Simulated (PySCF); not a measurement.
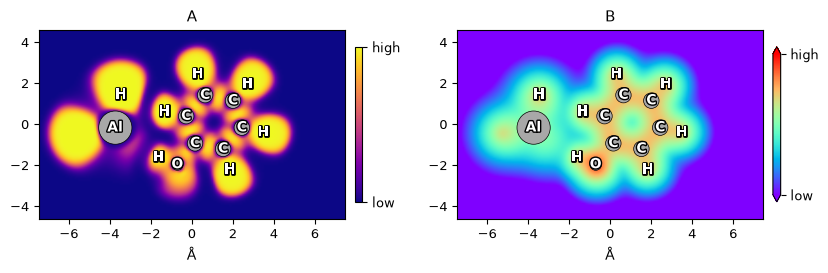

AlH4···C6H6O (charge −1): 2 fields on the plane of atoms C7, O6 and H13, with unlabelled colour scales. Grey discs cover the atomic cores.

Geometry: GFN2-xTB.

Level of theory: PBE0-D3(BJ)/def2-SVPD, SCF density, gas phase (PySCF 2.14.0).

```xyz
18

Al   -0.4197   -0.2743   -0.4644
H     0.2168   -0.8755    0.8753
H    -1.6474    0.7409   -0.1038
H    -0.9645   -1.4711   -1.4164
H     0.7004    0.5935   -1.2886
O    -0.9365    2.8670   -1.9826
C    -1.6463    2.4686   -3.0527
C    -1.9032    1.1244   -3.3161
C    -2.6382    0.7681   -4.4292
C    -3.1255    1.7349   -5.2957
C    -2.8702    3.0712   -5.0374
C    -2.1373    3.4407   -3.9260
H    -0.6735    2.0820   -1.4636
H    -1.5225    0.3747   -2.6333
H    -2.8337   -0.2774   -4.6239
H    -3.7014    1.4490   -6.1659
H    -3.2472    3.8342   -5.7072
H    -1.9337    4.4798   -3.7131
```

> The panels show electron density and electron localisation function in some order. Assign them.

Panel A: electron localisation function. Panel B: electron density. From the grid: Al1···H14 (2.52 Å): the density falls to about 0.08 e/Å³ on the way; the ELF climbs to about 1 towards the hydrogen. C–O (1.34 Å): ρ at the midpoint is about 2.4 e/Å³, with its minimum of 2 e/Å³ about 0.5 Å from C; the ELF peaks at about 0.90 between the atoms: a shared but strongly polarised pair.

Time and hardware: the PySCF run behind this (18 atoms in its input) took 2.4 min of wall time on one thread of Arm Neoverse N1, with a peak memory of 0.74 GiB. The host was shared, so the time is rough.
